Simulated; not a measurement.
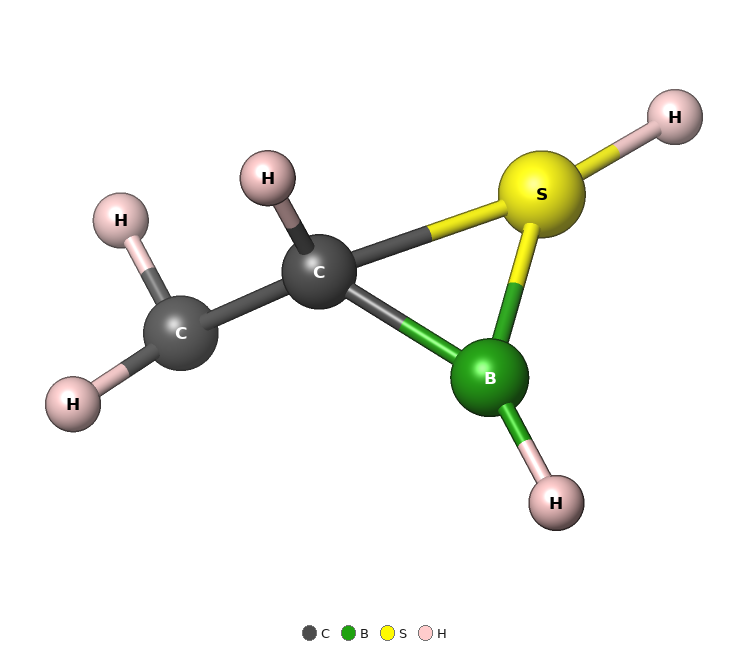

Starting geometry of the run.

The calculation was set up as follows.

```yaml
crystal:
  periodic: [false, false, false]
  atoms:
    - {symbol: C, position_ang: [-0.039609, 1.140377, -0.032515]}
    - {symbol: C, position_ang: [0.178429, -0.296874, -0.422719]}
    - {symbol: B, position_ang: [0.089832, -1.468783, 0.559529]}
    - {symbol: S, position_ang: [-1.323433, -1.425341, -0.452045]}
    - {symbol: H, position_ang: [0.926220, 1.610096, 0.179648]}
    - {symbol: H, position_ang: [-2.564503, -1.954208, -0.624222]}
    - {symbol: H, position_ang: [-0.520176, 1.709741, -0.832006]}
    - {symbol: H, position_ang: [0.778170, -0.423589, -1.322527]}
    - {symbol: H, position_ang: [0.569065, -2.067987, 1.459909]}
basis:
  gaussian: {orbitals: def2-SVP}
hamiltonian: {xc: pbe, dispersion: d4}
relax: {f_tol: 0.03, max_steps: 250}
```

Command:

```sh
dft run in.yaml --threads 2 --pin off --events-out ev --progress --plain --max-ram 4352MiB
```

What the program printed (its end):

```
mean field -13652.97146355 eV, -501.7374469689 hartree, gradient 1.1e-5 eV, S^2 0.000000; 1 other end points of the search recorded, 0 dependent functions left out
the calculation of the forces begins
reference -13652.97149447 eV, -501.7374481054 hartree; 19, 19 occupied and 66, 66 virtual orbitals, 965 factors
Total energy: -13653.13508891 eV, -501.7434600902 hartree
Atom 0 at     0.655811     1.129890    -0.157147 Å, force    -0.002272    -0.004336    -0.000429 eV/Å
Atom 1 at     0.004050     0.093810    -0.739235 Å, force     0.008910     0.015566    -0.008144 eV/Å
Atom 2 at    -0.600110    -1.053127     0.104286 Å, force    -0.007704    -0.016948     0.011214 eV/Å
Atom 3 at    -1.451230    -2.395754    -0.735298 Å, force    -0.000229    -0.000109     0.002146 eV/Å
Atom 4 at     0.772511     1.181605     0.939322 Å, force     0.000571     0.001512     0.000645 eV/Å
Atom 5 at    -1.791586    -3.126216     0.362978 Å, force     0.000546     0.001145    -0.001627 eV/Å
Atom 6 at     1.095948     1.960430    -0.736146 Å, force     0.000113     0.000323    -0.000882 eV/Å
Atom 7 at    -0.081470     0.095800    -1.842264 Å, force     0.000416     0.002252    -0.002856 eV/Å
Atom 8 at    -0.509930    -1.063008     1.316555 Å, force    -0.000352     0.000595    -0.000067 eV/Å
Dipole moment:     0.034521     0.046763     0.090398 e Å
```

Cost: the run behind this (9 atoms in its input) needed 20 s (wall time) on 2 threads of AMD EPYC 7B13. The host was shared, so the time is rough. The program was a development build.
